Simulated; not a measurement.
# Pair distribution of Na₂Ca₃Mg₇TiAl₈FeSi₃₂O₉₀ glass

A Na₂Ca₃Mg₇TiAl₈FeSi₃₂O₉₀ glass at 2.71 g/cm³. 144 atoms were melted at 3000 K with Guillot and Sator's pair potential (2007) with the boron terms of Wang and co-workers (2018) and cooled to 300 K at 50 K/ps. After that the atoms were relaxed with revPBE in the fixed cell. At this density revPBE finds a pressure of 4.1 GPa: the cell would rather grow. g(r) compares the number of pairs at each distance with that of a uniform spread of atoms; distances are smeared by 0.09 Å. Other pairs aren't drawn.

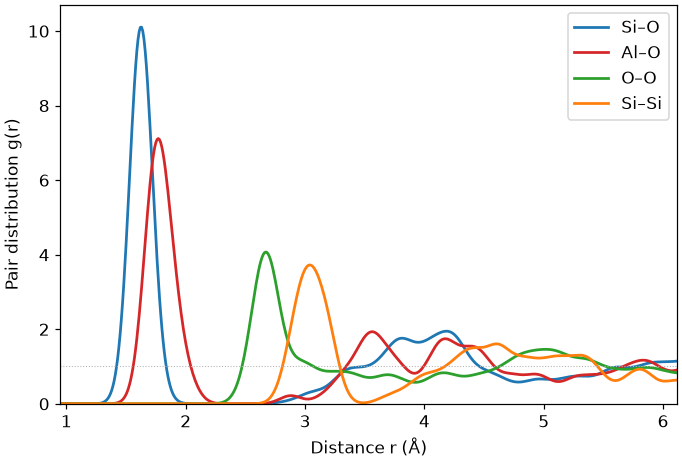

The Si–O bonds average 1.64 Å, with a spread of 0.04 Å, and no Si–O pair lies between 1.77 and 2.83 Å, so neighbours can be counted without a choice of cutoff: every Si atom has four. The first O–O peak is at 2.67 Å, 1.63 times the bond length; in a regular tetrahedron the edge is 1.63 times the distance from the centre to a corner. The Al–O bonds average 1.81 Å, with a spread of 0.09 Å, and no Al–O pair lies between 2.04 and 2.88 Å, so neighbours can be counted without a choice of cutoff: 4.25 for each Al atom on average. Real glass of this kind has fewer aluminium atoms without exactly four oxygens; some of these come from the fast quench. Beyond 6.1 Å, half the width of the box, the cell's own copies would show.

Unless a measurement is named, the values are calculated.

Cost of the run (relaxation of atoms, revPBE, spin-polarised, Na2Ca3Mg7TiAl8FeSi32O90, 144 atoms, k-mesh 1×1×1, cutoff 420 eV): 15 min of wall time on 4 threads of Arm Neoverse V1, shared host.
